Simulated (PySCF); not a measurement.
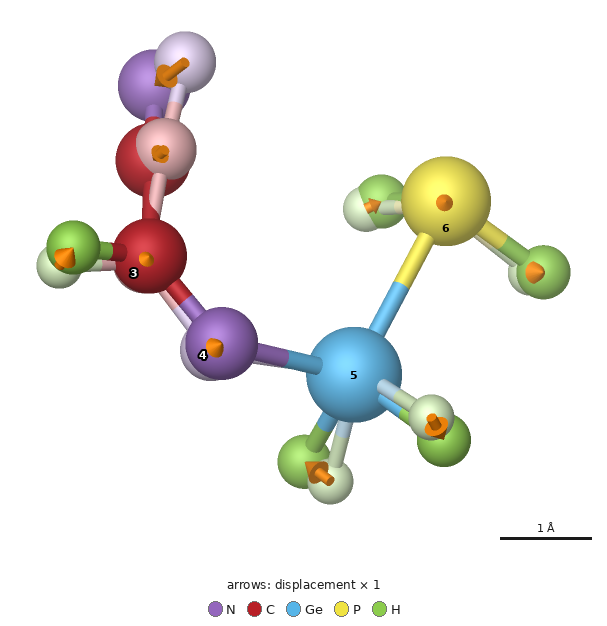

A relaxation of C2H5GeN2P. The starting structure is drawn faded, the final one solid; orange arrows show the displacements, at their true length. The two geometries are superimposed by the best rigid fit.

Style: ball-and-stick. Shown at a tilt.

The start comes from GFN2-xTB. Its atoms were then displaced at random by about 0.01 Å.

Level of theory: PySCF, PBE0-D3(BJ)/def2-SVP geometry optimisation, gas phase. 

### Describe the change and its energy.

The largest move after the best rigid fit is that of an N atom, 0.59 Å. Largest moves by element: N 0.59 Å, H 0.45 Å, C 0.25 Å, P 0.18 Å, Ge 0.07 Å. Near-neighbour distances that change, for instance: H–P 1.379 → 1.426 Å, Ge–H 1.497 → 1.540 Å, C–N 1.229 → 1.263 Å, C–C 1.424 → 1.456 Å. Bond angles that change, for instance: H–Ge–H 104.5° → 110.5°, N–Ge–H 97.9° → 103.8°, P–Ge–H 120.7° → 115.4°. Among other motions, groups turn about Ge–N by about 25°. After 14 geometry steps the energy has fallen by 21.1 kJ/mol. Cost: 2.6 min on 1 thread of Arm Neoverse V1 (shared host).
